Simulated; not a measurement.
## Molecular dynamics, with input and output: TiH2ClOF3 (part 1 of 3)

System: TiH2ClOF3.
Method: RHF/def2-SVP.

It belongs to a series of runs on one base structure; here: dynamics from the highest image of the converged band.

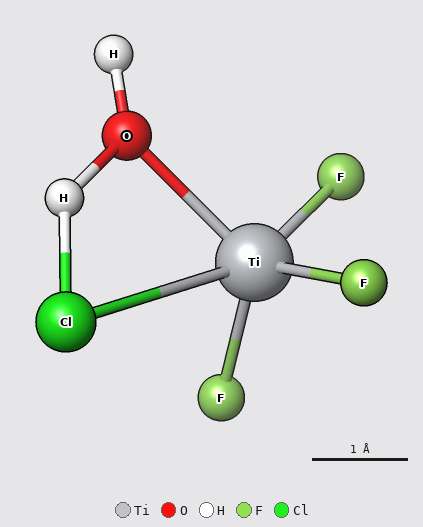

**Figure 1.** The structure as given in the input (ball-and-stick view, seen at a tilt). Sticks mark near contacts.

Input file:
```yaml
crystal:
  periodic: [false, false, false]
  atoms:
    - { symbol: Ti, position_ang: [0.048272, -0.209479, 0.015253] }
    - { symbol: O, position_ang: [-0.09693, -0.252502, 1.910984] }
    - { symbol: H, position_ang: [-0.547875, 0.279727, 2.553933] }
    - { symbol: F, position_ang: [1.498476, 0.346839, -0.712994] }
    - { symbol: F, position_ang: [-0.959033, 1.174012, -0.143859] }
    - { symbol: F, position_ang: [-0.81355, -1.363938, -0.915262] }
    - { symbol: Cl, position_ang: [1.440704, -2.219425, 1.20119] }
    - { symbol: H, position_ang: [0.641534, -1.254833, 2.023455] }
basis:
  gaussian: { orbitals: def2-SVP }
hamiltonian:
  xc: hf
md:
  timestep: 0.5
  n_steps: 200
  ensemble: nve
  temperature: 300.0
  initial_velocities: maxwell_boltzmann
  seed: 7806
```

Hardware: 2 threads of AMD EPYC (Zen 5), 32 GiB of memory available, shared host.

Run as:
```bash
dft run input.yaml --threads 2 --pin off --max-ram 3072MiB --backend cpu --events-out ev --progress --plain --runs-dir out
```

Output:
```
Engine: dft, x86_64-unknown-linux-gnu
Functional definition: HF
  exchange = exact_x
  correlation = 0
1239 factors; integrals over basis functions are off by at most 3.5e-4 eV
mean field evaluation 1: about -45758.3490 eV, gradient 6.6e1 eV
mean field evaluation 2: about -45758.4673 eV, gradient 6.6e1 eV
mean field evaluation 4: about -45767.0542 eV, gradient 4.8e0 eV
mean field evaluation 8: about -45767.1394 eV, gradient 7.9e-1 eV
mean field -45767.14122754 eV, -1681.9114180296 hartree, gradient 2.4e-5 eV, S^2 0.000000; 0 other end points of the search recorded, 0 dependent functions left out
the calculation of the forces begins
reference -45767.14122754 eV, -1681.9114180296 hartree; 38, 38 occupied and 77, 77 virtual orbitals, 1239 factors
md step     0: t =     0.00 fs  T =   300.0 K  F+E_penalty+E_count = -45767.14122754 eV  E_kin = 0.232668 eV  conserved = -45766.90855954 eV  (41 SCF iters)
these checks for a lower state are left out or cut short: starts, cluster_reference, orbital_swaps, neighbouring_geometries, increment
1239 factors; integrals over basis functions are off by at most 3.5e-4 eV
mean field evaluation 16: about -45766.9120 eV, gradient 1.6e0 eV
mean field -45767.13940432 eV, -1681.9113510276 hartree, gradient 1.7e-5 eV, S^2 0.000000; 0 other end points of the search recorded, 0 dependent functions left out
the calculation of the forces begins
reference -45767.13940432 eV, -1681.9113510276 hartree; 38, 38 occupied and 77, 77 virtual orbitals, 1239 factors
md step     1: t =     0.50 fs  T =   297.7 K  F+E_penalty+E_count = -45767.13940432 eV  E_kin = 0.230859 eV  conserved = -45766.90854552 eV  (41 SCF iters)
[... from here on the SCF iterations and repeated set-up lines of each step are left out, up to the last step ...]
md step     2: t =     1.00 fs  T =   291.1 K  F+E_penalty+E_count = -45767.13425940 eV  E_kin = 0.225749 eV  conserved = -45766.90851085 eV  (41 SCF iters)
md step     3: t =     1.50 fs  T =   280.9 K  F+E_penalty+E_count = -45767.12633225 eV  E_kin = 0.217861 eV  conserved = -45766.90847149 eV  (41 SCF iters)
md step     4: t =     2.00 fs  T =   267.9 K  F+E_penalty+E_count = -45767.11624073 eV  E_kin = 0.207798 eV  conserved = -45766.90844285 eV  (41 SCF iters)
md step     5: t =     2.50 fs  T =   252.7 K  F+E_penalty+E_count = -45767.10445089 eV  E_kin = 0.196022 eV  conserved = -45766.90842920 eV  (41 SCF iters)
md step     6: t =     3.00 fs  T =   235.7 K  F+E_penalty+E_count = -45767.09120980 eV  E_kin = 0.182788 eV  conserved = -45766.90842195 eV  (41 SCF iters)
md step     7: t =     3.50 fs  T =   217.0 K  F+E_penalty+E_count = -45767.07667206 eV  E_kin = 0.168265 eV  conserved = -45766.90840676 eV  (40 SCF iters)
md step     8: t =     4.00 fs  T =   196.9 K  F+E_penalty+E_count = -45767.06111498 eV  E_kin = 0.152741 eV  conserved = -45766.90837395 eV  (41 SCF iters)
md step     9: t =     4.50 fs  T =   176.3 K  F+E_penalty+E_count = -45767.04508436 eV  E_kin = 0.136760 eV  conserved = -45766.90832486 eV  (41 SCF iters)
md step    10: t =     5.00 fs  T =   156.1 K  F+E_penalty+E_count = -45767.02937227 eV  E_kin = 0.121101 eV  conserved = -45766.90827109 eV  (41 SCF iters)
md step    11: t =     5.50 fs  T =   137.5 K  F+E_penalty+E_count = -45767.01483927 eV  E_kin = 0.106612 eV  conserved = -45766.90822759 eV  (41 SCF iters)
md step    12: t =     6.00 fs  T =   121.2 K  F+E_penalty+E_count = -45767.00218031 eV  E_kin = 0.093975 eV  conserved = -45766.90820550 eV  (41 SCF iters)
md step    13: t =     6.50 fs  T =   107.7 K  F+E_penalty+E_count = -45766.99174983 eV  E_kin = 0.083543 eV  conserved = -45766.90820725 eV  (41 SCF iters)
md step    14: t =     7.00 fs  T =    97.1 K  F+E_penalty+E_count = -45766.98352552 eV  E_kin = 0.075300 eV  conserved = -45766.90822528 eV  (41 SCF iters)
md step    15: t =     7.50 fs  T =    88.9 K  F+E_penalty+E_count = -45766.97722663 eV  E_kin = 0.068981 eV  conserved = -45766.90824578 eV  (41 SCF iters)
md step    16: t =     8.00 fs  T =    82.9 K  F+E_penalty+E_count = -45766.97253067 eV  E_kin = 0.064275 eV  conserved = -45766.90825532 eV  (41 SCF iters)
md step    17: t =     8.50 fs  T =    78.7 K  F+E_penalty+E_count = -45766.96928239 eV  E_kin = 0.061034 eV  conserved = -45766.90824823 eV  (41 SCF iters)
md step    18: t =     9.00 fs  T =    76.5 K  F+E_penalty+E_count = -45766.96758072 eV  E_kin = 0.059350 eV  conserved = -45766.90823051 eV  (41 SCF iters)
md step    19: t =     9.50 fs  T =    76.7 K  F+E_penalty+E_count = -45766.96768699 eV  E_kin = 0.059470 eV  conserved = -45766.90821657 eV  (68 SCF iters)
md step    20: t =    10.00 fs  T =    79.4 K  F+E_penalty+E_count = -45766.96980619 eV  E_kin = 0.061587 eV  conserved = -45766.90821962 eV  (42 SCF iters)
md step    21: t =    10.50 fs  T =    84.6 K  F+E_penalty+E_count = -45766.97388667 eV  E_kin = 0.065644 eV  conserved = -45766.90824228 eV  (42 SCF iters)
md step    22: t =    11.00 fs  T =    91.9 K  F+E_penalty+E_count = -45766.97958089 eV  E_kin = 0.071307 eV  conserved = -45766.90827425 eV  (42 SCF iters)
md step    23: t =    11.50 fs  T =   100.7 K  F+E_penalty+E_count = -45766.98640070 eV  E_kin = 0.078102 eV  conserved = -45766.90829917 eV  (42 SCF iters)
md step    24: t =    12.00 fs  T =   110.4 K  F+E_penalty+E_count = -45766.99396366 eV  E_kin = 0.085658 eV  conserved = -45766.90830582 eV  (42 SCF iters)
md step    25: t =    12.50 fs  T =   121.0 K  F+E_penalty+E_count = -45767.00216857 eV  E_kin = 0.093875 eV  conserved = -45766.90829385 eV  (42 SCF iters)
md step    26: t =    13.00 fs  T =   132.7 K  F+E_penalty+E_count = -45767.01120073 eV  E_kin = 0.102927 eV  conserved = -45766.90827341 eV  (42 SCF iters)
md step    27: t =    13.50 fs  T =   145.9 K  F+E_penalty+E_count = -45767.02137513 eV  E_kin = 0.113116 eV  conserved = -45766.90825879 eV  (42 SCF iters)
md step    28: t =    14.00 fs  T =   160.7 K  F+E_penalty+E_count = -45767.03291415 eV  E_kin = 0.124653 eV  conserved = -45766.90826085 eV  (42 SCF iters)
md step    29: t =    14.50 fs  T =   177.3 K  F+E_penalty+E_count = -45767.04577687 eV  E_kin = 0.137495 eV  conserved = -45766.90828198 eV  (42 SCF iters)
md step    30: t =    15.00 fs  T =   195.1 K  F+E_penalty+E_count = -45767.05962135 eV  E_kin = 0.151306 eV  conserved = -45766.90831496 eV  (42 SCF iters)
md step    31: t =    15.50 fs  T =   213.5 K  F+E_penalty+E_count = -45767.07391759 eV  E_kin = 0.165571 eV  conserved = -45766.90834630 eV  (42 SCF iters)
md step    32: t =    16.00 fs  T =   231.8 K  F+E_penalty+E_count = -45767.08815821 eV  E_kin = 0.179796 eV  conserved = -45766.90836263 eV  (42 SCF iters)
md step    33: t =    16.50 fs  T =   249.8 K  F+E_penalty+E_count = -45767.10206492 eV  E_kin = 0.193707 eV  conserved = -45766.90835808 eV  (42 SCF iters)
md step    34: t =    17.00 fs  T =   267.3 K  F+E_penalty+E_count = -45767.11568031 eV  E_kin = 0.207343 eV  conserved = -45766.90833751 eV  (42 SCF iters)
md step    35: t =    17.50 fs  T =   284.9 K  F+E_penalty+E_count = -45767.12929548 eV  E_kin = 0.220982 eV  conserved = -45766.90831371 eV  (42 SCF iters)
md step    36: t =    18.00 fs  T =   303.0 K  F+E_penalty+E_count = -45767.14326428 eV  E_kin = 0.234967 eV  conserved = -45766.90829698 eV  (41 SCF iters)
md step    37: t =    18.50 fs  T =   321.8 K  F+E_penalty+E_count = -45767.15784749 eV  E_kin = 0.249560 eV  conserved = -45766.90828790 eV  (41 SCF iters)
md step    38: t =    19.00 fs  T =   341.6 K  F+E_penalty+E_count = -45767.17320971 eV  E_kin = 0.264933 eV  conserved = -45766.90827621 eV  (41 SCF iters)
md step    39: t =    19.50 fs  T =   362.7 K  F+E_penalty+E_count = -45767.18957942 eV  E_kin = 0.281330 eV  conserved = -45766.90824930 eV  (41 SCF iters)
md step    40: t =    20.00 fs  T =   385.8 K  F+E_penalty+E_count = -45767.20744020 eV  E_kin = 0.299234 eV  conserved = -45766.90820658 eV  (42 SCF iters)
md step    41: t =    20.50 fs  T =   411.8 K  F+E_penalty+E_count = -45767.22755246 eV  E_kin = 0.319385 eV  conserved = -45766.90816752 eV  (42 SCF iters)
md step    42: t =    21.00 fs  T =   441.6 K  F+E_penalty+E_count = -45767.25066760 eV  E_kin = 0.342493 eV  conserved = -45766.90817485 eV  (41 SCF iters)
md step    43: t =    21.50 fs  T =   475.3 K  F+E_penalty+E_count = -45767.27690878 eV  E_kin = 0.368623 eV  conserved = -45766.90828533 eV  (42 SCF iters)
md step    44: t =    22.00 fs  T =   511.1 K  F+E_penalty+E_count = -45767.30495990 eV  E_kin = 0.396411 eV  conserved = -45766.90854876 eV  (41 SCF iters)
md step    45: t =    22.50 fs  T =   544.7 K  F+E_penalty+E_count = -45767.33140255 eV  E_kin = 0.422437 eV  conserved = -45766.90896525 eV  (41 SCF iters)
md step    46: t =    23.00 fs  T =   569.1 K  F+E_penalty+E_count = -45767.35082801 eV  E_kin = 0.441398 eV  conserved = -45766.90942991 eV  (41 SCF iters)
md step    47: t =    23.50 fs  T =   577.4 K  F+E_penalty+E_count = -45767.35751492 eV  E_kin = 0.447813 eV  conserved = -45766.90970147 eV  (41 SCF iters)
md step    48: t =    24.00 fs  T =   566.7 K  F+E_penalty+E_count = -45767.34897633 eV  E_kin = 0.439482 eV  conserved = -45766.90949385 eV  (41 SCF iters)
md step    49: t =    24.50 fs  T =   542.9 K  F+E_penalty+E_count = -45767.32983994 eV  E_kin = 0.421088 eV  conserved = -45766.90875215 eV  (41 SCF iters)
md step    50: t =    25.00 fs  T =   521.2 K  F+E_penalty+E_count = -45767.31212511 eV  E_kin = 0.404227 eV  conserved = -45766.90789851 eV  (42 SCF iters)
md step    51: t =    25.50 fs  T =   517.3 K  F+E_penalty+E_count = -45767.30880526 eV  E_kin = 0.401197 eV  conserved = -45766.90760820 eV  (42 SCF iters)
md step    52: t =    26.00 fs  T =   536.5 K  F+E_penalty+E_count = -45767.32420383 eV  E_kin = 0.416067 eV  conserved = -45766.90813692 eV  (69 SCF iters)
md step    53: t =    26.50 fs  T =   569.2 K  F+E_penalty+E_count = -45767.35049324 eV  E_kin = 0.441465 eV  conserved = -45766.90902817 eV  (42 SCF iters)
md step    54: t =    27.00 fs  T =   599.1 K  F+E_penalty+E_count = -45767.37421673 eV  E_kin = 0.464599 eV  conserved = -45766.90961723 eV  (42 SCF iters)
md step    55: t =    27.50 fs  T =   614.3 K  F+E_penalty+E_count = -45767.38604420 eV  E_kin = 0.476433 eV  conserved = -45766.90961156 eV  (42 SCF iters)
md step    56: t =    28.00 fs  T =   614.2 K  F+E_penalty+E_count = -45767.38549660 eV  E_kin = 0.476352 eV  conserved = -45766.90914465 eV  (42 SCF iters)
md step    57: t =    28.50 fs  T =   607.1 K  F+E_penalty+E_count = -45767.37939630 eV  E_kin = 0.470847 eV  conserved = -45766.90854966 eV  (42 SCF iters)
md step    58: t =    29.00 fs  T =   605.2 K  F+E_penalty+E_count = -45767.37733854 eV  E_kin = 0.469331 eV  conserved = -45766.90800714 eV  (42 SCF iters)
md step    59: t =    29.50 fs  T =   619.1 K  F+E_penalty+E_count = -45767.38785904 eV  E_kin = 0.480145 eV  conserved = -45766.90771435 eV  (42 SCF iters)
md step    60: t =    30.00 fs  T =   654.8 K  F+E_penalty+E_count = -45767.41559739 eV  E_kin = 0.507842 eV  conserved = -45766.90775494 eV  (42 SCF iters)
md step    61: t =    30.50 fs  T =   711.4 K  F+E_penalty+E_count = -45767.45989348 eV  E_kin = 0.551737 eV  conserved = -45766.90815691 eV  (42 SCF iters)
md step    62: t =    31.00 fs  T =   780.7 K  F+E_penalty+E_count = -45767.51437622 eV  E_kin = 0.605498 eV  conserved = -45766.90887842 eV  (42 SCF iters)
md step    63: t =    31.50 fs  T =   848.5 K  F+E_penalty+E_count = -45767.56780690 eV  E_kin = 0.658049 eV  conserved = -45766.90975740 eV  (42 SCF iters)
md step    64: t =    32.00 fs  T =   898.0 K  F+E_penalty+E_count = -45767.60689184 eV  E_kin = 0.696434 eV  conserved = -45766.91045746 eV  (42 SCF iters)
md step    65: t =    32.50 fs  T =   916.9 K  F+E_penalty+E_count = -45767.62163471 eV  E_kin = 0.711147 eV  conserved = -45766.91048778 eV  (42 SCF iters)
md step    66: t =    33.00 fs  T =   905.9 K  F+E_penalty+E_count = -45767.61223366 eV  E_kin = 0.702578 eV  conserved = -45766.90965592 eV  (42 SCF iters)
md step    67: t =    33.50 fs  T =   881.7 K  F+E_penalty+E_count = -45767.59213861 eV  E_kin = 0.683819 eV  conserved = -45766.90832006 eV  (42 SCF iters)
md step    68: t =    34.00 fs  T =   869.3 K  F+E_penalty+E_count = -45767.58167278 eV  E_kin = 0.674174 eV  conserved = -45766.90749889 eV  (42 SCF iters)
md step    69: t =    34.50 fs  T =   883.4 K  F+E_penalty+E_count = -45767.59302737 eV  E_kin = 0.685138 eV  conserved = -45766.90788976 eV  (42 SCF iters)
md step    70: t =    35.00 fs  T =   917.1 K  F+E_penalty+E_count = -45767.62035317 eV  E_kin = 0.711291 eV  conserved = -45766.90906251 eV  (42 SCF iters)
md step    71: t =    35.50 fs  T =   948.8 K  F+E_penalty+E_count = -45767.64583038 eV  E_kin = 0.735834 eV  conserved = -45766.90999642 eV  (42 SCF iters)
md step    72: t =    36.00 fs  T =   959.8 K  F+E_penalty+E_count = -45767.65451611 eV  E_kin = 0.744392 eV  conserved = -45766.91012452 eV  (42 SCF iters)
md step    73: t =    36.50 fs  T =   946.1 K  F+E_penalty+E_count = -45767.64336604 eV  E_kin = 0.733757 eV  conserved = -45766.90960884 eV  (42 SCF iters)
md step    74: t =    37.00 fs  T =   917.0 K  F+E_penalty+E_count = -45767.61994156 eV  E_kin = 0.711152 eV  conserved = -45766.90879001 eV  (42 SCF iters)
md step    75: t =    37.50 fs  T =   887.8 K  F+E_penalty+E_count = -45767.59662906 eV  E_kin = 0.688579 eV  conserved = -45766.90805049 eV  (42 SCF iters)
md step    76: t =    38.00 fs  T =   873.4 K  F+E_penalty+E_count = -45767.58497015 eV  E_kin = 0.677383 eV  conserved = -45766.90758730 eV  (42 SCF iters)
md step    77: t =    38.50 fs  T =   883.0 K  F+E_penalty+E_count = -45767.59230777 eV  E_kin = 0.684813 eV  conserved = -45766.90749491 eV  (42 SCF iters)
md step    78: t =    39.00 fs  T =   918.4 K  F+E_penalty+E_count = -45767.62009413 eV  E_kin = 0.712284 eV  conserved = -45766.90781031 eV  (42 SCF iters)
md step    79: t =    39.50 fs  T =   973.2 K  F+E_penalty+E_count = -45767.66330676 eV  E_kin = 0.754802 eV  conserved = -45766.90850437 eV  (42 SCF iters)
md step    80: t =    40.00 fs  T =  1033.7 K  F+E_penalty+E_count = -45767.71112734 eV  E_kin = 0.801715 eV  conserved = -45766.90941223 eV  (42 SCF iters)
md step    81: t =    40.50 fs  T =  1082.7 K  F+E_penalty+E_count = -45767.74984479 eV  E_kin = 0.839687 eV  conserved = -45766.91015786 eV  (42 SCF iters)
md step    82: t =    41.00 fs  T =  1107.1 K  F+E_penalty+E_count = -45767.76886150 eV  E_kin = 0.858641 eV  conserved = -45766.91022057 eV  (42 SCF iters)
md step    83: t =    41.50 fs  T =  1107.6 K  F+E_penalty+E_count = -45767.76832641 eV  E_kin = 0.858993 eV  conserved = -45766.90933365 eV  (42 SCF iters)
md step    84: t =    42.00 fs  T =  1101.4 K  F+E_penalty+E_count = -45767.76227003 eV  E_kin = 0.854225 eV  conserved = -45766.90804510 eV  (42 SCF iters)
md step    85: t =    42.50 fs  T =  1112.0 K  F+E_penalty+E_count = -45767.76991916 eV  E_kin = 0.862385 eV  conserved = -45766.90753445 eV  (69 SCF iters)
md step    86: t =    43.00 fs  T =  1148.0 K  F+E_penalty+E_count = -45767.79871490 eV  E_kin = 0.890337 eV  conserved = -45766.90837802 eV  (42 SCF iters)
md step    87: t =    43.50 fs  T =  1194.6 K  F+E_penalty+E_count = -45767.83630913 eV  E_kin = 0.926500 eV  conserved = -45766.90980953 eV  (42 SCF iters)
md step    88: t =    44.00 fs  T =  1225.8 K  F+E_penalty+E_count = -45767.86132666 eV  E_kin = 0.950665 eV  conserved = -45766.91066189 eV  (42 SCF iters)
md step    89: t =    44.50 fs  T =  1224.7 K  F+E_penalty+E_count = -45767.86032481 eV  E_kin = 0.949817 eV  conserved = -45766.91050755 eV  (42 SCF iters)
md step    90: t =    45.00 fs  T =  1192.9 K  F+E_penalty+E_count = -45767.83484665 eV  E_kin = 0.925178 eV  conserved = -45766.90966890 eV  (42 SCF iters)
```

Time and hardware: the run behind this (8 atoms in its input) took 3.2 min of wall time on 2 threads of AMD EPYC 9R45 (Zen 5). The machine was shared, so the time is rough. The program was a development build.
